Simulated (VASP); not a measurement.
## How uniaxial stress along [001] changes Rh

Wanted: the elastic response of Rh to uniaxial stress along [001], with a fit that predicts a row left out.

Method: PBEsol; plane waves and PAW (Rh_pv), in the first sound run; inputs show where later runs differ, in VASP 6.6.1.

## 1. Starting point

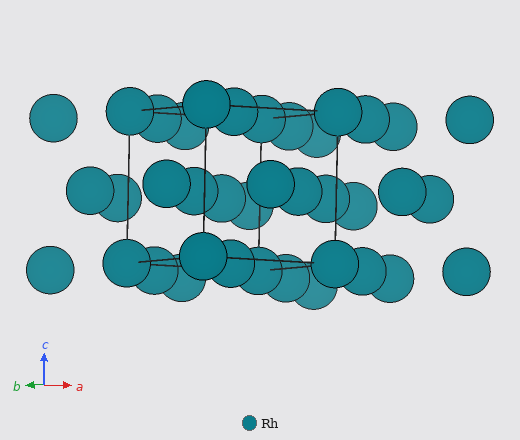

The cell as given, from a free direction (rhodium blue). 2×2×1 cells are drawn. This picture shows the conventional cell, with its axes. Some periodic images of atoms are drawn too.

As a file:

```xyz
1
Lattice="0.0000 1.9000 1.9000 1.9000 0.0000 1.9000 1.9000 1.9000 0.0000" Properties=species:S:1:pos:R:3 pbc="T T T"
Rh    0.0000    0.0000    0.0000
```

## 2. Relax the crystal, PBEsol

The series starts from the cell that this level prefers, so that zero strain is near zero stress.

This step took 2 runs in a row; the last is shown.

Level: PBEsol; plane waves and PAW (Rh_pv).

INCAR reads:

```
SYSTEM = Rh
PREC = Accurate
ENCUT = 450
EDIFF = 1E-07
NELM = 120
ISMEAR = 1
SIGMA = 0.15
LREAL = .FALSE.
ALGO = Normal
GGA = PS
NBANDS = 13
LASPH = .TRUE.
LORBIT = 11
LWAVE = .FALSE.
LCHARG = .FALSE.
KPAR = 8
IBRION = 2
NSW = 40
ISIF = 3
EDIFFG = -0.005
POTIM = 0.4
```

POSCAR reads:

```
Rh
1.0
    0.0000000000      1.8895210944      1.8895210944
    1.8895210944      0.0000000000      1.8895210944
    1.8895210944      1.8895210944      0.0000000000
Rh
1
Direct
    0.0000000000      0.0000000000      0.0000000000
```

KPOINTS reads:

```
Automatic mesh
0
Gamma
27 27 27
0 0 0
```

PAW data sets: Rh_pv (PBE family, release 64).

Run with:

```
$ mpirun -np 8 vasp_std
```

Log:

```text
[banner, memory and clock lines left out]
running    8 mpi-ranks, on    1 nodes
[...]
|                                                                             |
|           W    W    AA    RRRRR   N    N  II  N    N   GGGG   !!!           |
|           W    W   A  A   R    R  NN   N  II  NN   N  G    G  !!!           |
|           W    W  A    A  R    R  N N  N  II  N N  N  G       !!!           |
|           W WW W  AAAAAA  RRRRR   N  N N  II  N  N N  G  GGG   !            |
|           WW  WW  A    A  R   R   N   NN  II  N   NN  G    G                |
|           W    W  A    A  R    R  N    N  II  N    N   GGGG   !!!           |
|                                                                             |
|     For optimal performance we recommend to set                             |
|       NCORE = 2 up to number-of-cores-per-socket                            |
|     NCORE specifies how many cores store one orbital (NPAR=cpu/NCORE).      |
|     This setting can greatly improve the performance of VASP for DFT.       |
[...]
DAV:   2    -0.813822036743E+01    0.17098E-03   -0.34208E-04 14975   0.260E-01    0.158E-02
DAV:   3    -0.813821964988E+01    0.71755E-06   -0.44605E-06 16635   0.266E-02    0.892E-03
DAV:   4    -0.813822133093E+01   -0.16811E-05   -0.11474E-06 15315   0.127E-02    0.662E-04
DAV:   5    -0.813822126197E+01    0.68964E-07   -0.22623E-08 11080   0.219E-03
   2 F= -.81382213E+01 E0= -.81385719E+01  d E =0.153408E-05
 trial-energy change:    0.000002  1 .order    0.000002   -0.000005    0.000009
 step:   0.4060(harm=  0.3516)  dis= 0.00000  next Energy=    -8.138224 (dE=-0.102E-05)
[...]
N       E                     dE             d eps       ncg     rms          rms(c)
DAV:   1    -0.813828421845E+01   -0.62888E-04   -0.79073E-04 14980   0.423E-01    0.564E-02
DAV:   2    -0.813822544124E+01    0.58777E-04   -0.12065E-04 14925   0.154E-01    0.946E-03
DAV:   3    -0.813822445900E+01    0.98224E-06   -0.15669E-06 16445   0.158E-02    0.531E-03
DAV:   4    -0.813822378520E+01    0.67380E-06   -0.40327E-07 15340   0.750E-03    0.390E-04
DAV:   5    -0.813822381805E+01   -0.32851E-07   -0.78620E-09  8615   0.129E-03
   3 F= -.81382238E+01 E0= -.81385744E+01  d E =-.102200E-05
[...]
reached required accuracy - stopping structural energy minimisation
```

Elapsed: 9 s, on 8 MPI ranks of Intel Xeon 6975P-C (Granite Rapids), shared host; peak memory 1.4 GiB; 65 s of CPU time.

The logs omit lines about the potential files and the build; timing stands in the text.

Parts of OUTCAR (step 2):

```text
  Total        0.0009489      0.0009489      0.0009489      0.0000000      0.0000000      0.0000000
  in kB        0.1127167      0.1127167      0.1127167      0.0000000      0.0000000      0.0000000
  external PRESSURE =       0.1127167 kB  Pullay stress =       0.0000000 kB

 POSITION                                       TOTAL-FORCE (eV/Angst)
 -----------------------------------------------------------------------------------
      0.00000      0.00000      0.00000         0.000000      0.000000     -0.000000
 -----------------------------------------------------------------------------------
    total drift:                                0.000000     -0.000000     -0.000000

  FREE ENERGIE OF THE ION-ELECTRON SYSTEM (eV)
  ---------------------------------------------------
  free  energy   TOTEN  =        -8.1382238181 eV

  energy  without entropy=       -8.1392757055  energy(sigma->0) =       -8.13857445

 reached required accuracy - stopping structural energy minimisation

[... 3 further parts left out ...]
[key lines of the parts left out:]
E-fermi :  12.1087
```

Read from the output:

* energy(sigma→0) of the program: -8.1386 eV
* stress, compression positive: xx, yy, zz 0.01, 0.01, 0.01 GPa
* volume: 13.488 Å³
* ionic steps: 3

## 3. Strain across the axis, PBEsol

One member in full: the axis is strained by 2 %, and the two directions across it are strained alike until their mean stress is under 0.012 GPa or five steps are spent.

This step took 3 runs, each at a new trial strain with the atoms of the one before; the last is shown.

Level: PBEsol; plane waves and PAW (Rh_pv).

Edit INCAR of step 2 so:

```diff
@@ -15,7 +15,7 @@
 LCHARG = .FALSE.
-KPAR = 8
-IBRION = 2
-NSW = 40
-ISIF = 3
-EDIFFG = -0.005
-POTIM = 0.4
+KPAR = 2
+IBRION = 1
+NSW = 25
+ISIF = 2
+EDIFFG = -0.004
+POTIM = 0.3
```

POSCAR reads:

```
Rh
1.0
    0.0000000000      1.8784401080      1.9271157060
    1.8784401080      0.0000000000      1.9271157060
    1.8784401080      1.8784401080      0.0000000000
Rh
1
Direct
    0.0000000000      0.0000000000      0.0000000000
```

KPOINTS is that of step 2.

Run with:

```
$ mpirun -np 2 vasp_std
```

Log:

```text
[banner, memory and clock lines left out]
running    2 mpi-ranks, on    1 nodes
[...]
[... a notice as in an earlier step ...]

 LDA part: xc-table for (Slater+PW92), standard interpolation
 POSCAR, INCAR and KPOINTS ok, starting setup
[...]
entering main loop
       N       E                     dE             d eps       ncg     rms          rms(c)
DAV:   1     0.108020286026E+03    0.10802E+03   -0.82698E+03 38435   0.111E+03
DAV:   2    -0.738457768667E+01   -0.11540E+03   -0.11042E+03 40740   0.335E+02
DAV:   3    -0.876013045625E+01   -0.13756E+01   -0.13732E+01 45195   0.408E+01
DAV:   4    -0.876653201028E+01   -0.64016E-02   -0.64005E-02 44278   0.286E+00
[...]
DAV:  10    -0.813266671698E+01   -0.46704E-05   -0.11265E-05 44904   0.415E-02    0.768E-03
DAV:  11    -0.813266670292E+01    0.14060E-07   -0.19164E-06 44590   0.174E-02    0.439E-04
DAV:  12    -0.813266660827E+01    0.94656E-07   -0.10755E-08 32165   0.149E-03
   1 F= -.81326666E+01 E0= -.81330121E+01  d E =-.813267E+01
 BRION: g(F)=  0.923E-62 g(S)=  0.000E+00
 reached required accuracy - stopping structural energy minimisation
```

Run time: 37 s. Hardware: 2 MPI ranks; peak memory 0.56 GiB.

From OUTCAR (step 3):

```text
  Total       -0.0009482     -0.0009482     -0.5765544      0.0000000     -0.0000000      0.0000000
  in kB       -0.1117119     -0.1117119    -67.9232419      0.0000000     -0.0000000      0.0000000
  external PRESSURE =     -22.7155553 kB  Pullay stress =       0.0000000 kB

 POSITION                                       TOTAL-FORCE (eV/Angst)
 -----------------------------------------------------------------------------------
      0.00000      0.00000      0.00000        -0.000000      0.000000     -0.000000
 -----------------------------------------------------------------------------------
    total drift:                                0.000000     -0.000000     -0.000000

  FREE ENERGIE OF THE ION-ELECTRON SYSTEM (eV)
  ---------------------------------------------------
  free  energy   TOTEN  =        -8.1326666083 eV

  energy  without entropy=       -8.1337032077  energy(sigma->0) =       -8.13301214

[... 1 part as in an earlier step ...]

[... 3 further parts left out ...]
[key lines of the parts left out:]
E-fermi :  11.9529
```

This run gave:

- energy(sigma→0) of the program: -8.1330 eV
- stress, compression positive: xx, yy, zz -0.01, -0.01, -6.79 GPa
- ionic steps: 1

## 4. The table

The other members went through these steps as far as the tables show, with the same cutoff and, step by step, the same mesh; 27 runs are not shown. The session took 0.61 core hours (wall time by ranks) on a shared machine.

```
strain along the axis (%)  strain across the axis (%)  stress along the axis, tension positive (GPa)  energy above the unstrained row (meV/atom)
                   -2.000                       0.643                                         -7.074                                       6.127
                   -1.500                       0.476                                         -5.296                                       3.455
                   -1.000                       0.315                                         -3.517                                       1.566
                   -0.500                       0.156                                              ?                                           ?
                        0                       0.002                                         -0.005                                       0.000
                    0.500                      -0.148                                          1.725                                       0.328
                    1.000                      -0.295                                          3.437                                       1.368
                    1.500                      -0.437                                          5.128                                       3.116
                    2.000                      -0.576                                          6.792                                       5.558
```

## 5. Stress from the known rows

A least-squares parabola through the 8 rows shown, with e the strain in %: stress = − 0.03422 e² + 3.471 e − 0.005060 (GPa), r.m.s. residual 0.0062 GPa.

At e = -0.5 this predicts -1.749 GPa.

## 6. Checking the prediction

The calculation gives -1.754 GPa, so the prediction is 0.005 GPa too high.

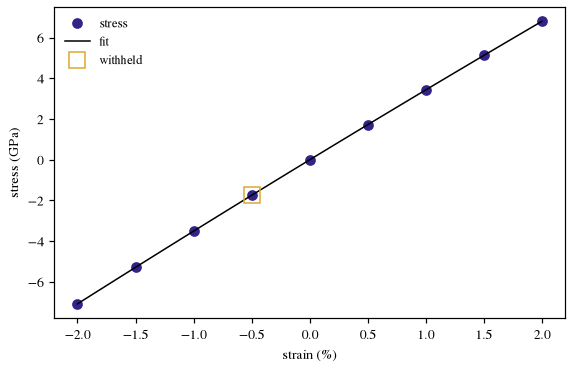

The rows, the fit and the withheld row.

Slopes at zero strain, from cubics through all rows: strain ratio -0.305, stress over strain 348 GPa.

## 7. Outcome

```
error of the predicted stress  : 0.005 GPa
Poisson ratio                  : 0.305
Young's modulus along the axis : 348 GPa
```

What this shows: As a check, the curvature of the energy gives 347 GPa for the same modulus (energy per volume = E/2 × strain²), 0 % from the slope of the stress. These are static values: temperature and zero-point motion are left out. In a metal the slopes also depend on mesh and smearing, which were held through the series.

[Lines on the potential files, build, host, timing and source positions are cut from VASP's logs without a mark.]

[Logs are printed without paths, hosts, clocks, repeated set-up lines and the standing remarks that a program may print on its own settings, such as how far it seeks lower states.]

[Hosts, paths, dates, database ids (printed as entryN), source tags and the programs' standing remarks are cut or masked in the printed files.]

[In band tables of VASP the shares of atoms and orbitals are scaled to a sum of 1 inside the atoms' spheres.]
